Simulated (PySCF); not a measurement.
**Geometry relaxation of C7H15N**

The run: geometry relaxation of C7H15N, SMILES CNC1CCCCC1. Method and program: PBE0-D3(BJ)/def2-SVP geometry optimisation from a GFN2-xTB Hessian, gas phase (PySCF 2.14.0).

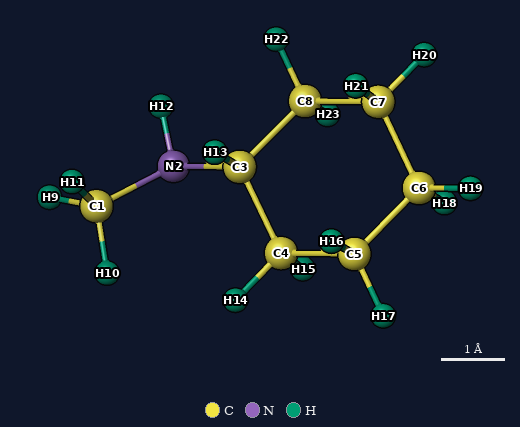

*The structure as given in the input (ball-and-stick view, seen at a tilt; atoms are numbered from 1 in the order of the input).*

Bond lengths as drawn: C–C 1.52 to 1.53 Å, C–H 1.09 to 1.11 Å, C–N 1.45 to 1.46 Å and H–N 1.02 Å.

## The input
```
{"job": {"kind": "geom", "xc": "PBE0", "basis": "def2-SVP", "d3": "d3bj", "grid": 1, "maxiter": 40}, "charge": 0, "multiplicity": 1}
C      3.006029    -0.154282     0.179925
N      1.892971     0.623428     0.682392
C      0.592611     0.233093     0.151203
C      0.099752    -1.036546     0.851863
C     -1.299514    -1.417549     0.378862
C     -2.281623    -0.277560     0.624341
C     -1.803847     0.984962    -0.084101
C     -0.405827     1.366241     0.391123
H      3.932805     0.273590     0.558101
H      2.928350    -1.176833     0.546944
H      3.054953    -0.185892    -0.920573
H      2.053465     1.603820     0.469526
H      0.649480     0.034334    -0.938161
H      0.786949    -1.860271     0.654716
H      0.095400    -0.852617     1.927415
H     -1.270832    -1.645144    -0.689829
H     -1.631632    -2.316432     0.902540
H     -2.352957    -0.085370     1.697033
H     -3.274876    -0.554626     0.264623
H     -2.495138     1.808282     0.108322
H     -1.784763     0.809415    -1.162610
H     -0.071246     2.267022    -0.130995
H     -0.425262     1.585919     1.460374
```

The first line tells a small driver script what to run in PySCF; the rest is the geometry in Å.

Run on 1 CPU thread, shared host.

Command:
```bash
OMP_NUM_THREADS=1 python <driver script> task.json out
```

## Output
```
step      E/eV     max force
  0     -8977.47476   0.8978
  1     -8977.53034   0.2380
  2     -8977.52860   0.1216
  3     -8977.53201   0.0350
  4     -8977.53238   0.0289
  5     -8977.53272   0.0273
  6     -8977.53285   0.0145
```

## Trajectory as extended XYZ (Å, eV, eV/Å), 7 frames, from step=0 to step=6
```
23
Properties=species:S:1:pos:R:3:forces:R:3 step=0 energy=-8977.47476
C     3.0060   -0.1543    0.1799   -0.5800   0.4120   0.1780
N     1.8930    0.6234    0.6824   -0.0780  -0.0580  -0.2270
C     0.5926    0.2331    0.1512    0.2470   0.2300   0.8320
C     0.0998   -1.0365    0.8519   -0.3200   0.1590  -0.7270
C    -1.2995   -1.4175    0.3789    0.0920   0.3690   0.4900
C    -2.2816   -0.2776    0.6243    0.3480  -0.0510  -0.6000
C    -1.8038    0.9850   -0.0841    0.2060  -0.1140   0.6020
C    -0.4058    1.3662    0.3911   -0.1260  -0.5020  -0.5560
H     3.9328    0.2736    0.5581    0.3990   0.0460   0.1130
H     2.9284   -1.1768    0.5469    0.1070  -0.4020   0.0760
H     3.0550   -0.1859   -0.9206    0.0930  -0.0910  -0.3130
H     2.0535    1.6038    0.4695   -0.0150   0.0700  -0.0130
H     0.6495    0.0343   -0.9382   -0.0600  -0.0390  -0.2070
H     0.7869   -1.8603    0.6547    0.2730  -0.2820   0.0260
H     0.0954   -0.8526    1.9274    0.0780   0.0750   0.3840
H    -1.2708   -1.6451   -0.6898   -0.0350  -0.1570  -0.3530
H    -1.6316   -2.3164    0.9025   -0.1060  -0.3380   0.0650
H    -2.3530   -0.0854    1.6970   -0.0990   0.0530   0.3900
H    -3.2749   -0.5546    0.2646   -0.3510  -0.0770  -0.0150
H    -2.4951    1.8083    0.1083   -0.2270   0.2680  -0.0430
H    -1.7848    0.8094   -1.1626   -0.0570  -0.0050  -0.3790
H    -0.0712    2.2670   -0.1310    0.1590   0.3170  -0.1010
H    -0.4253    1.5859    1.4604    0.0530   0.1190   0.3790
23
Properties=species:S:1:pos:R:3:forces:R:3 step=1 energy=-8977.53034
C     2.9997   -0.1689    0.2221    0.0080  -0.0710  -0.1060
N     1.8958    0.6623    0.6423    0.0490  -0.0030  -0.0940
C     0.5950    0.2554    0.1495   -0.0240   0.0250  -0.0850
C     0.1136   -1.0323    0.8182    0.0550   0.0090   0.0470
C    -1.2901   -1.4197    0.3710   -0.0080  -0.0160  -0.0490
C    -2.2854   -0.2915    0.6087   -0.0240   0.0320   0.0620
C    -1.8188    1.0012   -0.0508   -0.0140  -0.0150  -0.0940
C    -0.4116    1.3759    0.3932    0.0070   0.0180   0.0440
H     3.9489    0.2861    0.5488   -0.0410  -0.0440  -0.0220
H     2.9445   -1.1684    0.6939    0.0050   0.1730  -0.0690
H     3.0595   -0.3316   -0.8853   -0.0150   0.0270   0.2360
H     2.0673    1.6259    0.3547   -0.0130  -0.1280   0.0500
H     0.6232    0.0631   -0.9545   -0.0090   0.0050   0.0730
H     0.8138   -1.8568    0.6093    0.0020   0.0050   0.0090
H     0.1343   -0.8678    1.9109    0.0110  -0.0080  -0.0180
H    -1.2750   -1.6666   -0.7070    0.0010  -0.0060   0.0240
H    -1.6133   -2.3349    0.8927    0.0040  -0.0020  -0.0080
H    -2.3897   -0.1240    1.6973   -0.0030  -0.0100  -0.0380
H    -3.2842   -0.5731    0.2379   -0.0060   0.0000   0.0100
H    -2.5178    1.8238    0.1723    0.0060  -0.0100  -0.0100
H    -1.8312    0.8713   -1.1502   -0.0100   0.0150   0.0610
H    -0.0776    2.2912   -0.1263    0.0030   0.0040   0.0030
H    -0.4057    1.6064    1.4742    0.0130   0.0000  -0.0230
23
Properties=species:S:1:pos:R:3:forces:R:3 step=2 energy=-8977.52860
C     3.0065   -0.1499    0.1902    0.0890   0.0230   0.0410
N     1.8965    0.6341    0.6623   -0.0620   0.0070   0.0550
C     0.5961    0.2419    0.1599   -0.0080  -0.0490  -0.0710
C     0.1042   -1.0368    0.8384    0.0240  -0.0210   0.0750
C    -1.2996   -1.4236    0.3900   -0.0100  -0.0450  -0.0700
C    -2.2895   -0.2855    0.6082   -0.0420  -0.0080   0.0720
C    -1.8124    0.9952   -0.0662   -0.0190   0.0160  -0.0580
C    -0.4057    1.3706    0.3813    0.0310   0.0580   0.0630
H     3.9499    0.2517    0.5915   -0.0220   0.0090  -0.0010
H     2.9313   -1.1866    0.5456   -0.0120  -0.0850   0.0430
H     3.0997   -0.1928   -0.9144    0.0040  -0.0190  -0.1200
H     2.0564    1.6122    0.4449    0.0030   0.0980  -0.0150
H     0.6309    0.0391   -0.9400    0.0010   0.0120   0.0220
H     0.8049   -1.8659    0.6450   -0.0200   0.0220  -0.0010
H     0.1229   -0.8602    1.9297   -0.0040  -0.0050  -0.0390
H    -1.2814   -1.6869   -0.6849    0.0000   0.0140   0.0450
H    -1.6303   -2.3316    0.9212    0.0070   0.0250  -0.0080
H    -2.3975   -0.1037    1.6943    0.0050  -0.0070  -0.0390
H    -3.2906   -0.5658    0.2396    0.0280   0.0080   0.0050
H    -2.5095    1.8245    0.1395    0.0160  -0.0170   0.0020
H    -1.8203    0.8510   -1.1627    0.0050   0.0050   0.0270
H    -0.0630    2.2776   -0.1497   -0.0120  -0.0310   0.0130
H    -0.4044    1.6183    1.4593   -0.0030  -0.0120  -0.0390
23
Properties=species:S:1:pos:R:3:forces:R:3 step=3 energy=-8977.53201
C     3.0031   -0.1613    0.2085   -0.0180   0.0010  -0.0300
N     1.8954    0.6504    0.6488    0.0070  -0.0160  -0.0170
C     0.5947    0.2495    0.1524   -0.0010   0.0080  -0.0170
C     0.1099   -1.0342    0.8271    0.0130   0.0030   0.0090
C    -1.2939   -1.4212    0.3776   -0.0010  -0.0050  -0.0080
C    -2.2870   -0.2887    0.6097   -0.0070   0.0080   0.0130
C    -1.8162    0.9986   -0.0581   -0.0020  -0.0030  -0.0220
C    -0.4092    1.3739    0.3890    0.0000   0.0020   0.0090
H     3.9486    0.2724    0.5659    0.0110   0.0070   0.0050
H     2.9389   -1.1750    0.6346    0.0000   0.0100   0.0040
H     3.0766   -0.2766   -0.8971   -0.0040  -0.0050   0.0270
H     2.0618    1.6207    0.3935    0.0000  -0.0070   0.0040
H     0.6244    0.0529   -0.9487   -0.0030   0.0010   0.0170
H     0.8104   -1.8601    0.6252    0.0010   0.0000   0.0020
H     0.1292   -0.8638    1.9183    0.0040  -0.0020  -0.0030
H    -1.2769   -1.6730   -0.6986    0.0000  -0.0030   0.0030
H    -1.6202   -2.3340    0.9017    0.0010  -0.0010  -0.0020
H    -2.3906   -0.1152    1.6964   -0.0020  -0.0030  -0.0060
H    -3.2871   -0.5695    0.2415   -0.0020   0.0000   0.0030
H    -2.5143    1.8237    0.1568    0.0010  -0.0020  -0.0020
H    -1.8258    0.8619   -1.1551   -0.0040   0.0050   0.0140
H    -0.0715    2.2857   -0.1346    0.0010   0.0020   0.0000
H    -0.4050    1.6100    1.4682    0.0040   0.0000  -0.0040
23
Properties=species:S:1:pos:R:3:forces:R:3 step=4 energy=-8977.53238
C     3.0021   -0.1643    0.2126   -0.0060  -0.0150   0.0060
N     1.8948    0.6518    0.6448    0.0070  -0.0110  -0.0070
C     0.5937    0.2519    0.1497    0.0030  -0.0050   0.0150
C     0.1119   -1.0335    0.8235   -0.0070   0.0020  -0.0060
C    -1.2926   -1.4207    0.3744    0.0010  -0.0010   0.0090
C    -2.2866   -0.2891    0.6101    0.0020  -0.0020  -0.0080
C    -1.8177    0.9997   -0.0567    0.0010   0.0010   0.0100
C    -0.4102    1.3754    0.3901   -0.0020  -0.0010  -0.0050
H     3.9484    0.2797    0.5572   -0.0080  -0.0040  -0.0070
H     2.9440   -1.1702    0.6593    0.0040   0.0260  -0.0120
H     3.0693   -0.3003   -0.8907    0.0000  -0.0020   0.0170
H     2.0634    1.6206    0.3870    0.0050   0.0120  -0.0070
H     0.6210    0.0565   -0.9508    0.0000  -0.0010  -0.0070
H     0.8129   -1.8583    0.6186    0.0000   0.0010  -0.0010
H     0.1333   -0.8656    1.9148    0.0000   0.0010   0.0010
H    -1.2762   -1.6705   -0.7020    0.0000   0.0000  -0.0030
H    -1.6175   -2.3351    0.8965    0.0000   0.0010   0.0010
H    -2.3889   -0.1178    1.6969    0.0000   0.0010   0.0050
H    -3.2872   -0.5702    0.2433    0.0010   0.0000   0.0010
H    -2.5162    1.8239    0.1602    0.0010  -0.0010   0.0010
H    -1.8287    0.8653   -1.1533   -0.0010  -0.0010  -0.0040
H    -0.0734    2.2885   -0.1319   -0.0010  -0.0010   0.0000
H    -0.4042    1.6093    1.4695   -0.0010   0.0000   0.0020
23
Properties=species:S:1:pos:R:3:forces:R:3 step=5 energy=-8977.53272
C     3.0006   -0.1687    0.2208   -0.0030   0.0010   0.0060
N     1.8943    0.6570    0.6376    0.0170  -0.0020  -0.0060
C     0.5930    0.2552    0.1455   -0.0010  -0.0010   0.0100
C     0.1146   -1.0321    0.8176   -0.0070  -0.0010  -0.0060
C    -1.2905   -1.4200    0.3705    0.0010   0.0040   0.0090
C    -2.2859   -0.2903    0.6112    0.0050  -0.0030  -0.0100
C    -1.8202    1.0011   -0.0530    0.0020   0.0010   0.0120
C    -0.4118    1.3770    0.3910   -0.0040  -0.0030  -0.0070
H     3.9471    0.2833    0.5550   -0.0110  -0.0090  -0.0100
H     2.9443   -1.1651    0.6883    0.0000   0.0250  -0.0110
H     3.0667   -0.3274   -0.8796    0.0000   0.0000   0.0190
H     2.0669    1.6223    0.3674    0.0000  -0.0130  -0.0010
H     0.6174    0.0613   -0.9554    0.0010  -0.0020  -0.0090
H     0.8157   -1.8558    0.6087   -0.0010   0.0010  -0.0010
H     0.1386   -0.8673    1.9094   -0.0020   0.0010   0.0020
H    -1.2758   -1.6670   -0.7066    0.0000   0.0010  -0.0020
H    -1.6130   -2.3365    0.8905    0.0000   0.0020   0.0020
H    -2.3866   -0.1224    1.6986    0.0020   0.0020   0.0060
H    -3.2867   -0.5721    0.2456    0.0010   0.0000  -0.0010
H    -2.5190    1.8239    0.1686    0.0010  -0.0010   0.0010
H    -1.8346    0.8705   -1.1500    0.0010  -0.0030  -0.0040
H    -0.0772    2.2918   -0.1295   -0.0010  -0.0010  -0.0010
H    -0.4027    1.6083    1.4709   -0.0020   0.0000   0.0010
23
Properties=species:S:1:pos:R:3:forces:R:3 step=6 energy=-8977.53285
C     2.9998   -0.1697    0.2235    0.0070  -0.0060  -0.0010
N     1.8945    0.6586    0.6359    0.0000   0.0070  -0.0020
C     0.5930    0.2562    0.1447   -0.0020   0.0010  -0.0020
C     0.1152   -1.0318    0.8157    0.0000  -0.0010   0.0000
C    -1.2898   -1.4197    0.3691    0.0000   0.0020   0.0010
C    -2.2855   -0.2908    0.6111    0.0020   0.0000   0.0010
C    -1.8206    1.0015   -0.0516    0.0000  -0.0010   0.0020
C    -0.4122    1.3773    0.3916    0.0000  -0.0010  -0.0020
H     3.9470    0.2857    0.5502   -0.0080  -0.0070  -0.0060
H     2.9455   -1.1615    0.7001    0.0020   0.0130  -0.0060
H     3.0628   -0.3386   -0.8754    0.0000   0.0010   0.0120
H     2.0681    1.6224    0.3614   -0.0010  -0.0090   0.0000
H     0.6168    0.0629   -0.9567    0.0010  -0.0010  -0.0010
H     0.8164   -1.8550    0.6052    0.0000   0.0000   0.0000
H     0.1397   -0.8682    1.9077    0.0000   0.0010   0.0010
H    -1.2755   -1.6656   -0.7084    0.0000   0.0000   0.0010
H    -1.6117   -2.3366    0.8885    0.0000   0.0000   0.0020
H    -2.3860   -0.1240    1.6988    0.0010   0.0010   0.0000
H    -3.2862   -0.5726    0.2453    0.0000   0.0000   0.0000
H    -2.5194    1.8238    0.1716    0.0000   0.0000   0.0010
H    -1.8358    0.8722   -1.1490    0.0000  -0.0010   0.0000
H    -0.0784    2.2928   -0.1281    0.0000   0.0000  -0.0010
H    -0.4026    1.6075    1.4718    0.0000   0.0000   0.0000
```

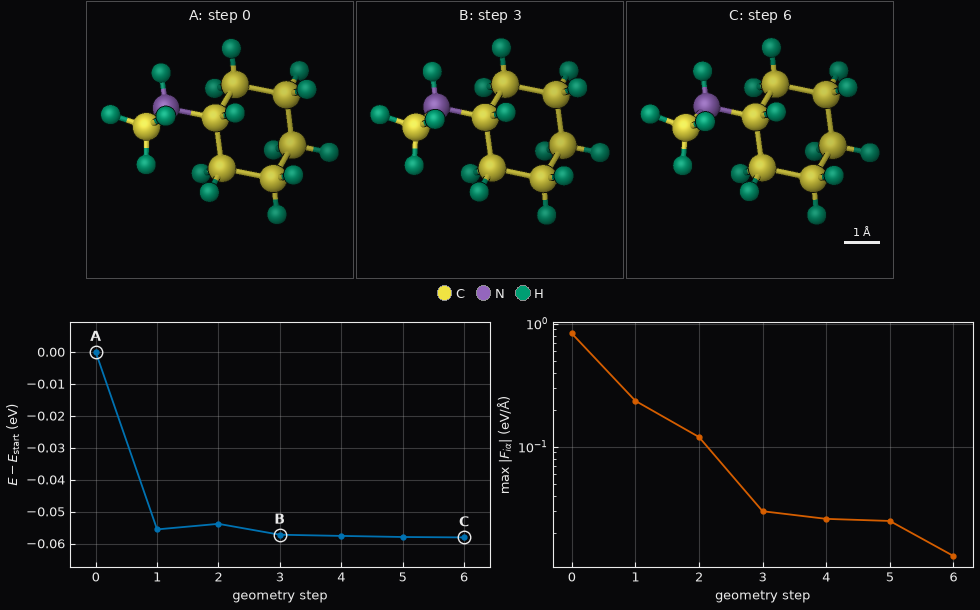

*Frames of the relaxation (ball-and-stick view, seen at a tilt) above the curves, on which the letters mark them (steps are counted from 0).*

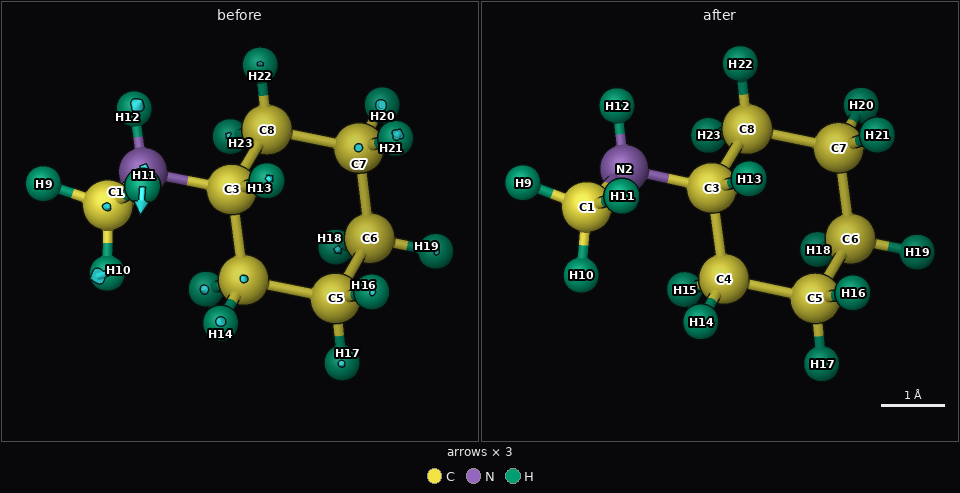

*Before (left) and after (right) the relaxation, at one scale (ball-and-stick view, seen at a tilt). The teal arrows give the displacements, magnified 3 times.*

The largest moves after the best rigid fit, 0.16 Å, are those of H10 and H11. Largest moves by element: H 0.16 Å, N 0.06 Å, C 0.05 Å. Among the contacts that change: C1–H10 1.089 → 1.102 Å, C5–H16 1.093 → 1.105 Å, C1–H11 1.102 → 1.114 Å, N2–C3 1.458 → 1.448 Å. Over 6 geometry steps the energy falls by 0.058 eV. Largest force component: 0.83 eV/Å at the start, 0.013 eV/Å at the end. (Atoms are counted from 1 in the order of the input.)

## Results in brief

| quantity | value |
| --- | --- |
| outcome | converged |
| total energy | −329.918250 hartree |
| wall time | 82 s |
| peak memory | 0.83 GiB |

Hardware used: one thread of AMD EPYC 9R45. The machine was shared with other jobs.
